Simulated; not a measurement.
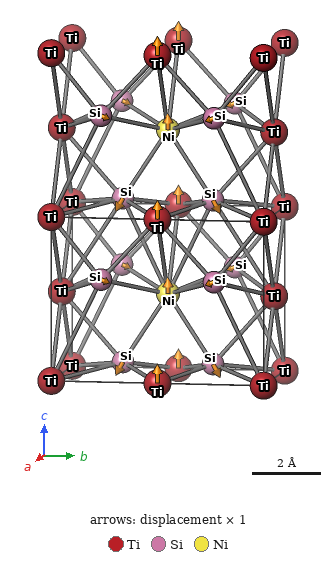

This is a relaxation of solid Ti3Si4Ni (a generated structure, set up in Pmm2) (coarse preliminary run). The starting structure is drawn; orange arrows show the displacements (the part carried along by the change of the cell is left out), at their true length.

The picture is a ball-and-stick view of the cell of the calculation, repeated 1 × 1 × 2 with one cell outlined, seen slightly off an axis.

All numbers below come from DFT PBE, scalar-relativistic, plane waves, PAW. Set-up: plane-wave cutoff 420 eV; k-point mesh 6 × 4 × 4; occupations gaussian; smearing width 0.1 eV; collinear spin; cell and atoms relaxed; force threshold 0.04 eV/Å; at most 70 steps.

**What happened in the run?**

Over 14 accepted moves (15 points after the start) the energy falls by 416 meV per atom. The largest force component goes from 3.2 to 0.013 eV/Å. Pressure: 12.93 GPa at the start and 0.10 GPa at the end. The SCF was repeated once at an unchanged geometry on a basis and grid sized afresh for the cell, which shifted the energy by 0.2 meV per atom at most. The atom that moves furthest relative to the cell is a Ti atom (0.60 Å along +c). Largest moves by element: Ti 0.60 Å, Ni 0.51 Å, Si 0.49 Å. The volume changes by +0.7 %, with a 3.585 → 3.638 Å (+1.5 %), b 6.433 → 6.833 Å (+6.2 %), c 4.927 → 4.603 Å (−6.6 %). Near-neighbour distances that change, for instance: Si–Ti 3.523 → 2.659 Å, Ni–Si 2.487 → 3.337 Å, Ni–Si 3.158 → 2.404 Å, Si–Si 3.010 → 3.759 Å. New near contacts form: Si–Ti (3.52 → 2.66 Å). Bond angles that change, for instance: Si–Ni–Si 152.1° → 178.0°, Ti–Si–Ti 121.5° → 100.5°, Ti–Si–Ni 151.1° → 168.2°. The space group stays Pmm2 (No. 25). The program noted that the starting moments weren't kept. The run took 5.1 min on 4 threads of Arm Neoverse V1, on a shared host, peak memory 0.63 GiB.
